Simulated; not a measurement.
RbGdS₂: single-point calculation

System: RbGdS₂ (R-3m, 4 atoms in the cell).
Method: DFT LDA+U, scalar-relativistic, plane waves, PAW, Ueff = 6 eV on Gd f, spin-polarised.

It belongs to a series of runs on one base structure; here: coarse mesh, to find the state of the open shells.

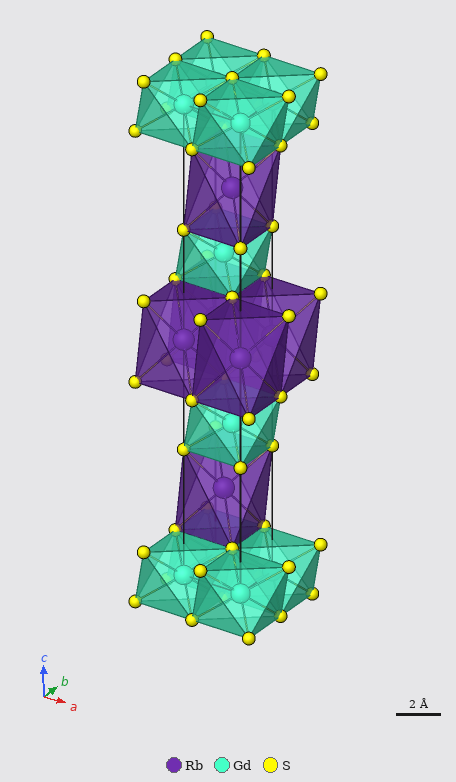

Fig. 1: The structure (polyhedral view of the cell 3 times as large as that of the calculation, set on its symmetry axes, seen slightly off an axis; polyhedra are completed across the faces of the cell). An atom can appear more than once, as a periodic image.

The input
```yaml
crystal:
  lattice:
    - [2.0707520216, 1.195549237, 7.517620033]
    - [-2.0707520216, 1.195549237, 7.517620033]
    - [0.0, -2.3910984743, 7.517620033]
  atoms:
    - { symbol: Rb, position: [0.5, 0.5, 0.5] }
    - { symbol: Gd, position: [0.0, 0.0, 0.0], spin: 7.0 }
    - { symbol: S, position: [0.2667, 0.2667, 0.2667] }
    - { symbol: S, position: [0.7333, 0.7333, 0.7333] }
basis:
  ecutwfc: 420
  ecutrho_ratio: 4
kpoints:
  mp_grid: { grid: [4, 4, 4] }
hamiltonian:
  xc: lda
  hubbard: { sites: [{ species: Gd, l: f, u_eff: 6.0 }] }
scf:
  occupations: { method: gaussian, width: 0.05 }
output:
  forces: true
  stress: true
  eigenvalues: true
  populations: true
  hubbard: { sites: [{ species: Gd, l: f }] }
magnetization:
  spin_polarized: true
```

Machine: 4 threads of Arm Neoverse V1, 24 GiB of memory available, shared host.

Command:
```bash
dft run input.yaml --threads 4 --pin off --max-ram 9216MiB --backend cpu --events-out ev --progress --plain --runs-dir out
```

Output
```
basis.fft_grid_basis auto: the FFT boxes are laid along the combinations [[1, 0, -1], [0, 1, -1], [0, 0, 1]] of the cell's own vectors, 4.142, 4.142 and 7.889 Å long. The dense box has 30×30×54 points. Along the cell's own vectors, as sized, it would have 54×54×54, 3.24 times as many. Of the 12 symmetry operations that the crystal satisfies within crystal.symmetry.tolerance (time reversal apart; of a slab, those that keep its plane) the dense box along the cell's own vectors carries 12, and the one as laid loses 8 of those. basis.fft_grid_basis: typed keeps the cell's own vectors: state it where this run's energies or levels are differenced outside the engine with another run's, or held beside a run that keeps those vectors.
Rb: projections on atomic orbitals take those of the free atom [Ar 3d10] 4s2 4p6 5s1, of charge +0.00 (hamiltonian.pseudopotentials.projection_atoms); the dataset's partial waves leave at most 2.5e-6 of an orbital's norm unspanned inside its sphere
Gd: projections on atomic orbitals take those of the free atom [Kr 4d10] 4f7 5s2 5p6 5d1 6s2, of charge +0.00 (hamiltonian.pseudopotentials.projection_atoms); the dataset's partial waves leave at most 2.5e-4 of an orbital's norm unspanned inside its sphere
S: projections on atomic orbitals take those of the free atom [Ne] 3s2 3p4, of charge +0.00 (hamiltonian.pseudopotentials.projection_atoms); the dataset's partial waves leave at most 1.6e-7 of an orbital's norm unspanned inside its sphere
Engine: dft, aarch64-unknown-linux-gnu
Pseudopotentials: kind: paw
Pseudopotential: Rb, paw, valence charge 9, recommended cutoff 420 eV (normal), Rb.paw
Pseudopotential: Gd, paw, valence charge 18, recommended cutoff 420 eV (normal), Gd.paw
Pseudopotential: S, paw, valence charge 6, recommended cutoff 420 eV (normal), S.paw
Functional definition: SPW92
  exchange = slater_x
  correlation = pw_c
Crystal: 4 atoms, lattice volume = 111.668 Å³
Basis set: ecut = 420 eV, 2161 PW (Γ), FFT grids on a1−a3, a2−a3, a3
Bands: 28, of which v1, the nominal top of the filled ones, is band 20 counted from 1 (19 counted from 0)
Symmetry: 12 space group operations
Space group: R-3m (ITA 166), of the structure as read, at distance tolerance 4.8e-5 Å
Magnetic group: BNS 166.97 (UNI 1327), of the structure as read, at distance tolerance 4.8e-5 Å
k-points: 13 of 64
Non-local potential: Rb, projectors of the file, l = 0: 3, l = 1: 2, l = 2: 2
Non-local potential: Gd, projectors of the file, l = 0: 3, l = 1: 2, l = 2: 2, l = 3: 3
Non-local potential: S, projectors of the file, l = 0: 2, l = 1: 2, l = 2: 2
PAW form: soft (Blöchl's): semilocal exchange-correlation on the pseudo side does not see the compensation charge
PAW frozen core: Rb, regenerated for the run's functional, and the local potential with it (the file was generated under x = pbe(κ = 0.804, μ = 0.2195149727645171), c = pbe(β = 0.06672455060314922))
PAW frozen core: Gd, regenerated for the run's functional, and the local potential with it (the file was generated under x = pbe(κ = 0.804, μ = 0.2195149727645171), c = pbe(β = 0.06672455060314922))
PAW frozen core: S, regenerated for the run's functional, and the local potential with it (the file was generated under x = pbe(κ = 0.804, μ = 0.2195149727645171), c = pbe(β = 0.06672455060314922))
PAW one-centre angular grid: Rb, 110 points (default); XC on 64 Gauss nodes
PAW one-centre angular grid: Gd, 590 points (default); XC on 64 Gauss nodes
PAW one-centre angular grid: S, 110 points (default); XC on 64 Gauss nodes
Initial density: superposition of atomic densities (chi_scale 0.1, normalization cell, long waves kept (reshape's long-wave potential 0.07 eV rms))
Starting moments: Σ|m| = 7 μB on 1 of 4 sites
Initial wavefunctions: pseudopotential atomic-orbital guess
Functional: x = slater, c = lda
iter 1 solved again at ethr=1.54e-3 eV; its pass at ethr=3.10e-3 eV (dr2=6.02e-1 eV) is discarded
SCF iter   1: F=—  HF=-14043.389868 eV  |F-HF|=—  |Δ(HF+E_count)|=         —  Δρ=2.18e-2 (↑2.04e-2 ↓2.18e-2)  dr2=6.06e-1  dr2_m=3.14e-1  M=7.000 μB ∫|m|=7.031 μB  β_m=0.30  ethr=1.54e-3  ⟨swp⟩=1.0  Hψ=4173  notcnv=0
Mixer restart at iter 1: flushing history
preconditioner: auto → Resta (q_TF=auto, 2.290 Å⁻¹)  ε∞=4.4  [insulator: Δε(μ)=1.244 eV  Ē_g=10.852 eV  σ=0.050 eV  W_gap=1.00  n_scr=28 (ndim 8)  ℏωp=19.9 eV  f_vac=0.000  D(μ)=0.00/eV (n_scr^D=0)  ε∞_Penn≈4.4]
spin=Collinear: Resta preconditioning applied to the charge; magnetization (m = ρ↑ − ρ↓) channel mixes plain (no charge-response kernel on spin).
SCF iter   2: F=—  HF=-14043.493098 eV  |F-HF|=—  |Δ(HF+E_count)|=   1.03e-1  Δρ=1.86e-2 (↑1.38e-2 ↓1.86e-2)  dr2=3.26e-1  dr2_m=1.94e-1  M=7.000 μB ∫|m|=7.068 μB  β_m=0.65  ethr=1.54e-3  ⟨swp⟩=1.5  Hψ=865  notcnv=0
SCF iter   3: F=—  HF=-14044.029850 eV  |F-HF|=—  |Δ(HF+E_count)|=   5.37e-1  Δρ=4.45e-3 (↑4.45e-3 ↓2.27e-3)  dr2=3.22e-2  dr2_m=5.57e-3  M=7.000 μB ∫|m|=7.168 μB  β_m=0.62  ethr=8.35e-4  ⟨swp⟩=3.3  Hψ=1813  notcnv=0  defer=17
SCF iter   4: F=—  HF=-14043.993221 eV  |F-HF|=—  |Δ(HF+E_count)|=   3.66e-2  Δρ=1.68e-3 (↑1.68e-3 ↓1.67e-3)  dr2=3.65e-3  dr2_m=1.89e-3  M=7.000 μB ∫|m|=7.177 μB  β_m=0.64  ethr=8.24e-5  ⟨swp⟩=3.4  Hψ=1749  notcnv=0  defer=19
SCF iter   5: F=—  HF=-14043.997331 eV  |F-HF|=—  |Δ(HF+E_count)|=   4.11e-3  Δρ=4.93e-4 (↑4.08e-4 ↓4.93e-4)  dr2=1.06e-3  dr2_m=1.02e-5  M=7.000 μB ∫|m|=7.174 μB  β_m=0.82  ethr=9.36e-6  ⟨swp⟩=2.0  Hψ=1364  notcnv=0  defer=19
SCF iter   6: F=—  HF=-14043.997524 eV  |F-HF|=—  |Δ(HF+E_count)|=   1.93e-4  Δρ=1.01e-4 (↑1.01e-4 ↓9.53e-5)  dr2=6.07e-5  dr2_m=1.62e-6  M=7.000 μB ∫|m|=7.177 μB  β_m=0.91  ethr=2.71e-6  ⟨swp⟩=2.0  Hψ=1209  notcnv=0  defer=19
SCF iter   7: F=—  HF=-14043.997534 eV  |F-HF|=—  |Δ(HF+E_count)|=   1.01e-5  Δρ=1.01e-4 (↑1.70e-5 ↓1.01e-4)  dr2=1.66e-5  dr2_m=2.15e-6  M=7.000 μB ∫|m|=7.177 μB  β_m=0.85  ethr=1.56e-7  ⟨swp⟩=2.0  Hψ=1218  notcnv=0  defer=19
SCF iter   8: F=—  HF=-14043.997548 eV  |F-HF|=—  |Δ(HF+E_count)|=   1.37e-5  Δρ=3.06e-5 (↑7.38e-6 ↓3.06e-5)  dr2=1.50e-6  dr2_m=2.78e-7  M=7.000 μB ∫|m|=7.177 μB  β_m=0.93  ethr=4.27e-8  ⟨swp⟩=2.1  Hψ=1157  notcnv=0  defer=19
SCF iter   9: F=—  HF=-14043.997549 eV  |F-HF|=—  |Δ(HF+E_count)|=   1.30e-6  Δρ=5.52e-6 (↑1.73e-6 ↓5.52e-6)  dr2=7.27e-8  dr2_m=7.40e-9  M=7.000 μB ∫|m|=7.177 μB  β_m=0.96  ethr=3.85e-9  ⟨swp⟩=2.0  Hψ=1186  notcnv=0  defer=19
SCF iter  10: F=-14043.997549 eV  HF=-14043.997549 eV  |F-HF|=2.32e-9  |Δ(HF+E_count)|=   4.04e-8  Δρ=1.04e-6 (↑2.71e-7 ↓1.04e-6)  dr2=2.24e-9  dr2_m=2.34e-10  M=7.000 μB ∫|m|=7.177 μB  ethr=1.86e-10  ⟨swp⟩=7.2  Hψ=3347  notcnv=0
SCF 1 converged in 10 iterations: F = -14043.997549 eV  dr2 = 2.24e-9
  greatest PAW one-centre occupation: 0.997 electrons in one spin orbital (limit 2), on the Gd atom at site 1 (counted from 0), in its partial waves of l = 0
```

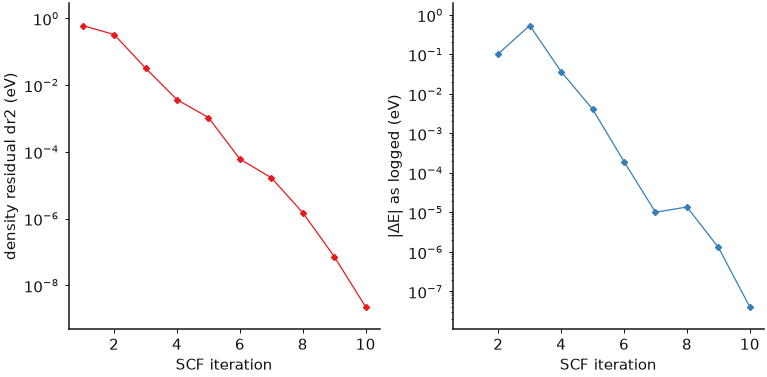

Fig. 2: Convergence of the self-consistent field: density residual dr2 and size of the energy change against the SCF iteration. The residual falls at every step.

```
SCF converged after 10 iterations
Magnetization: 7.0000 μB (23.0000 up, 16.0000 down)
Absolute magnetization: 7.1766 μB (∫|ρ↑−ρ↓|, with the PAW one-centre terms)
Spin contamination: 0.0103 ħ² per cell (⟨S²⟩ above its minimum at these occupations)
Per-site moments (μB) at R_I (Å): [(-0.0018734033640398816, 1.3560562381148893), (6.986001880565083, 1.1649511474479366), (-0.03609534688449619, 1.1649511474479373), (-0.03609534688449666, 1.1649511474479366)]
Free energy (F): -14043.997549 eV
Harris-Foulkes:  -14043.997549 eV  (|F-HF|=2.32e-9)
Internal energy: -14043.997549 eV  (E = F + TS)
E sigma→0 (E₀):  -14043.997549 eV
Fermi energy:    7.065454 eV
--- Per-component energies (eV) ---
  E_band       = -187.581313
  E_kinetic    = 811.196421
  E_local      = -3610.635893  (includes V_loc(G=0)·N_el)
  E_nonlocal   = 528.897466
  E_hartree    = 1414.275418
  E_xc         = -554.752720
  E_vxc        = -566.687079  (∫ρ·V_xc dr)
  E_hubbard    = 0.115594  (on-site DFT+U / exact-exchange correction)
  E_vhub       = -20.870287  (the Hubbard potential's part of the band-sum identity)
  E_paw        = -9905.782767  (= ΣΔE_a)
  E_vpaw       = -158.035591  (= ΣTr[D̂ρ^β])
  E_aug_tail   = 0.000002  (compensation charges beyond the density's cutoff)
  E_ewald      = -2729.167757
  E_core_change = 1.856687  (= ΣΔE_core)
  E_smearing   = -0.000000  (= −TS)
  E_closure    = -0.000000  (closes the sum)
  Σ components = -14043.997549   (vs F -14043.997549, Δ=0.00e0)
--- Forces (eV/Å), atoms counted from 1 ---
  atom   1  Rb     0.00000000     0.00000000     0.00000000
  atom   2  Gd     0.00000000    -0.00000000    -0.00000000
  atom   3  S      0.00000000    -0.00000000     0.44629756
  atom   4  S      0.00000000     0.00000000    -0.44629756
  max |Σ_I F_I| component: 5.55e-17 eV/Å
--- Stress (GPa, compression-positive) ---
       -4.046820       0.000000       0.000000
        0.000000      -4.046820      -0.000000
        0.000000      -0.000000      -3.063028
  P = ⅓ Tr σ = -3.7189 GPa (-37.189 kbar)
--- Band table (eV; the first three rows and the last of 26) ---
  k-point 0 ↑: bands = ["-38.1180", "-19.4362", "-15.5474", "-15.3957", "-15.3957", "-5.0512", "-4.8114", "-3.3953", "-3.3953", "-3.0267", "-0.8728", "-0.8728", "-0.8717", "-0.8486", "-0.8486", "-0.8073", "-0.7972", "3.2609", "4.3924", "4.3924", "5.9936", "6.1494", "6.1494", "9.0982", "9.0982", "9.3244", "9.3710", "11.2241"]
  k-point 1 ↑: bands = ["-38.1146", "-19.4157", "-15.5260", "-15.4898", "-15.4153", "-4.8476", "-4.7050", "-3.5368", "-3.4575", "-3.2137", "-0.8632", "-0.8621", "-0.8603", "-0.8513", "-0.8503", "-0.8279", "-0.8173", "3.7569", "4.1762", "4.5987", "4.6556", "5.6211", "5.8125", "8.7150", "10.0194", "10.0833", "10.5050", "11.4764"]
  k-point 2 ↑: bands = ["-38.1112", "-19.3951", "-15.5838", "-15.5017", "-15.4348", "-4.8937", "-4.3101", "-3.6853", "-3.5182", "-3.3983", "-0.8763", "-0.8595", "-0.8589", "-0.8514", "-0.8369", "-0.8345", "-0.8017", "3.3578", "4.1807", "4.6769", "4.8499", "5.1144", "5.3895", "8.4132", "10.4976", "10.5934", "10.7767", "12.2532"]
  k-point 12 ↓: bands = ["-35.1807", "-19.4377", "-13.4129", "-13.2065", "-13.2065", "-5.3173", "-4.2921", "-3.3967", "-3.3967", "-3.2127", "3.8473", "4.5923", "4.5923", "4.9636", "5.8610", "5.8610", "9.8282", "9.8282", "9.8653", "9.8982", "10.1652", "10.1652", "10.1948", "10.2609", "10.3092", "10.3092", "10.8310", "11.3918"]
Occupation matrices written to [file]
--- Löwdin populations: 4 sites ---
  site symbol       q [e]    m [muB]
     0     Rb      8.2582    -0.0020
     1     Gd     17.3537     7.0831
     2      S      6.6282    -0.0435
     3      S      6.6282    -0.0435
  spilling = 0.003374 (of n_electrons = 39.000000)
--- Occupation matrices: 1 shell (run DFT+U table (all-electron-ortho-atomic); ε = 8.98e-4) ---
  Gd1 f_4F: site group D3d (-3m)
  Gd1 f_4F up     Tr n = 6.9975  λ = 0.999 0.999 1.000 1.000 1.000 1.000 1.000  [7× z3 0.14 (T1u 0.43) Eu(0.57)]
  Gd1 f_4F dn     Tr n = 0.0363  λ = 0.000 0.003 0.003 0.003 0.008 0.008 0.011  [z3 0.60 (A2u 1.00) A2u(1.00) | 3× x(x2-3y2) 0.33 (T2u 1.00) Eu(0.67) | 2× z(x2-y2) 0.44 (T1u 1.00) Eu(1.00) | y(3x2-y2) 0.60 (T1u 1.00) A2u(1.00)]
  Tr n, λ and their labels are of the run-group-symmetrised matrices; stabiliser: 12 of 24 elements of G0×{1,Θ} (closed), max defect 2.3e-15 at τ = 1.9e-4
```

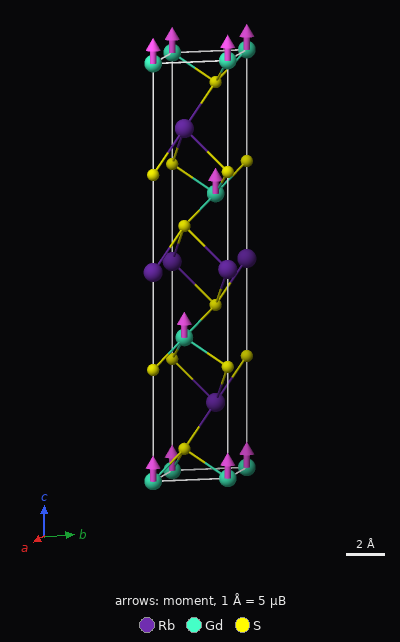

Fig. 3: Magnetic moments of the sites as pink arrows (ball-and-stick view of the cell 3 times as large as that of the calculation, set on its symmetry axes, seen slightly off an axis); small moments hardly show. The run is collinear, so the axis drawn is arbitrary. Site moments: Gd2 (6.99 μB). They are counted near the atoms and needn't add up to the moment of the cell. Atoms are counted from 1 in the order of the input.

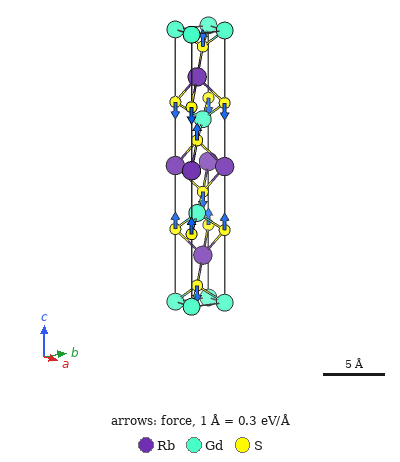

Fig. 4: Forces on the atoms as blue arrows (ball-and-stick view of the cell 3 times as large as that of the calculation, set on its symmetry axes, seen slightly off an axis). The largest act on S3, S4 (0.45 eV/Å). Atoms are counted from 1 in the order of the input and aren't labelled in the picture. The geometry is not a stationary point of this energy.

Results in brief

- outcome: converged
- space group (tolerance 0.01 Å): R-3m (166)
- electrons treated: 39
- free energy: −14043.9975 eV
- Fermi energy: 7.065 eV
- gap on the k-point mesh: 1.83 eV
- net moment of the cell: 7.00 μB
- integrated absolute moment: 7.18 μB
- pressure: −3.72 GPa
- largest force (length of the vector): 0.446 eV/Å
- wall time: 3 s (CPU time 10 s)
- peak memory: 0.5 GiB

Notes

DFT+U on an f shell has many self-consistent states, and spin–orbit coupling is left out here.
